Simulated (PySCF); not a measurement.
**Run report: BH₃O, property calculation**

System: BH₃O.
Method: BLYP/aug-cc-pVDZ, RKS (PySCF 2.14.0).

The run did not end well. The geometry comes from this level: PBE0-D4/def2-TZVP.

Figures and captions count atoms from 1; PySCF's output counts them from 0.

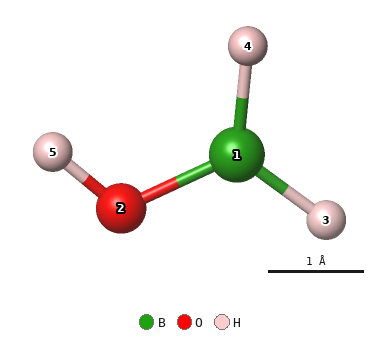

**Figure 1.** The input geometry (ball-and-stick view, seen at a tilt; atoms are numbered from 1 in the order of the input). Bond lengths as drawn: B–H 1.20 Å, B–O 1.35 Å and H–O 0.96 Å.

The input (job.py)
```python
# BO
import numpy
from pyscf import gto, scf, dft, lo

mol = gto.M(
    atom='mol.xyz',
    max_memory=40,
    charge=0,
    basis='aug-cc-pvdz',
    verbose=3,
)

calc0 = dft.RKS(mol)
calc0.xc = 'blyp'
calc0.max_cycle = 60
calc0.conv_tol = 1e-08
calc0.grids.level = 4
calc0.direct_scf_tol = 1e-05
calc0.kernel()

e_final = calc0.e_tot
print('E = %.10f Eh' % e_final)
dip = calc0.dip_moment()
pop, q = calc0.mulliken_pop()
quad = calc0.quad_moment()
occ = calc0.mo_coeff[:, calc0.mo_occ > 0]
iaos = lo.vec_lowdin(lo.iao.iao(mol, occ), calc0.get_ovlp())
c = iaos.T @ calc0.get_ovlp() @ occ
pop_iao, q_iao = scf.hf.mulliken_pop(lo.iao.reference_mol(mol), (c * calc0.mo_occ[calc0.mo_occ > 0]) @ c.T, numpy.eye(c.shape[0]), verbose=0)
print('IAO charges', numpy.round(q_iao, 4))
```

File mol.xyz
```
5

B     -0.226600    -0.352800     0.074700
O      0.413500     0.801800     0.345900
H     -0.820300    -0.865500     0.977800
H     -0.190600    -0.828900    -1.028100
H      0.874000     1.171800    -0.411700
```

Hardware: 1 thread of Intel Xeon @ 2.50GHz (Skylake/Cascade Lake), 189 GiB of memory available, shared host.

Run as:
```bash
OMP_NUM_THREADS=1 python job.py
```

The program's output
```
SCF not converged.
SCF energy = -101.888054148006
E = -101.8880541480 Eh
Dipole moment(X, Y, Z, Debye):  0.72103,  0.55326, -1.24070
 ** Mulliken pop  **
pop of  0 B 1s            2.03065
pop of  0 B 2s            0.58169
pop of  0 B 3s            0.27426
pop of  0 B 4s           -0.13642
pop of  0 B 2px           0.35884
pop of  0 B 2py           0.54761
pop of  0 B 2pz           0.70788
pop of  0 B 3px           0.15744
pop of  0 B 3py           0.19066
pop of  0 B 3pz           0.62238
pop of  0 B 4px          -0.00094
pop of  0 B 4py          -0.00410
pop of  0 B 4pz           0.02673
pop of  0 B 3dxy          0.02375
pop of  0 B 3dyz          0.03063
pop of  0 B 3dz^2         0.02057
pop of  0 B 3dxz          0.01359
pop of  0 B 3dx2-y2       0.02581
pop of  0 B 4dxy         -0.00098
pop of  0 B 4dyz          0.04920
pop of  0 B 4dz^2         0.01691
pop of  0 B 4dxz          0.01838
pop of  0 B 4dx2-y2       0.00065
pop of  1 O 1s            2.01104
pop of  1 O 2s            0.84523
pop of  1 O 3s            0.81327
pop of  1 O 4s            0.27414
pop of  1 O 2px           0.95361
pop of  1 O 2py           0.97358
pop of  1 O 2pz           0.97586
pop of  1 O 3px           0.49393
pop of  1 O 3py           0.39958
pop of  1 O 3pz           0.44598
pop of  1 O 4px           0.05968
pop of  1 O 4py           0.04515
pop of  1 O 4pz           0.02879
pop of  1 O 3dxy          0.00164
pop of  1 O 3dyz          0.00323
pop of  1 O 3dz^2         0.00286
pop of  1 O 3dxz          0.00313
pop of  1 O 3dx2-y2       0.00126
pop of  1 O 4dxy          0.00227
pop of  1 O 4dyz         -0.00533
pop of  1 O 4dz^2        -0.00383
pop of  1 O 4dxz         -0.00534
pop of  1 O 4dx2-y2       0.00099
pop of  2 H 1s            0.78737
pop of  2 H 2s           -0.35278
pop of  2 H 3s            0.01707
pop of  2 H 2px           0.00342
pop of  2 H 2py           0.00286
pop of  2 H 2pz           0.00761
pop of  2 H 3px           0.01584
pop of  2 H 3py           0.01970
pop of  2 H 3pz           0.02479
pop of  3 H 1s            0.78645
pop of  3 H 2s           -0.21165
pop of  3 H 3s            0.03513
pop of  3 H 2px           0.00110
pop of  3 H 2py           0.00298
pop of  3 H 2pz           0.01017
pop of  3 H 3px           0.00146
pop of  3 H 3py           0.01494
pop of  3 H 3pz           0.02909
pop of  4 H 1s            0.75698
pop of  4 H 2s            0.04835
pop of  4 H 3s            0.01421
pop of  4 H 2px           0.02282
pop of  4 H 2py           0.02092
pop of  4 H 2pz           0.03306
pop of  4 H 3px           0.01041
pop of  4 H 3py           0.00884
pop of  4 H 3pz           0.01292
 ** Mulliken atomic charges  **
charge of    0B =     -0.55519
charge of    1O =     -0.32074
charge of    2H =      0.47413
charge of    3H =      0.33031
charge of    4H =      0.07149
Traceless quadrupole moment (Debye*A):

IAO charges [ 0.1376 -0.477  -0.0054 -0.0269  0.3717]
```

Outcome

- outcome: not converged
- total energy: −101.888054 hartree
- basis functions: 73
- HOMO: −7.34 eV
- LUMO: −1.43 eV
- dipole moment: 1.54 D
- wall time: 92 s
- peak memory: 0.12 GiB

Diagnosis

The run did not converge. Its last values aren't those of a finished run.
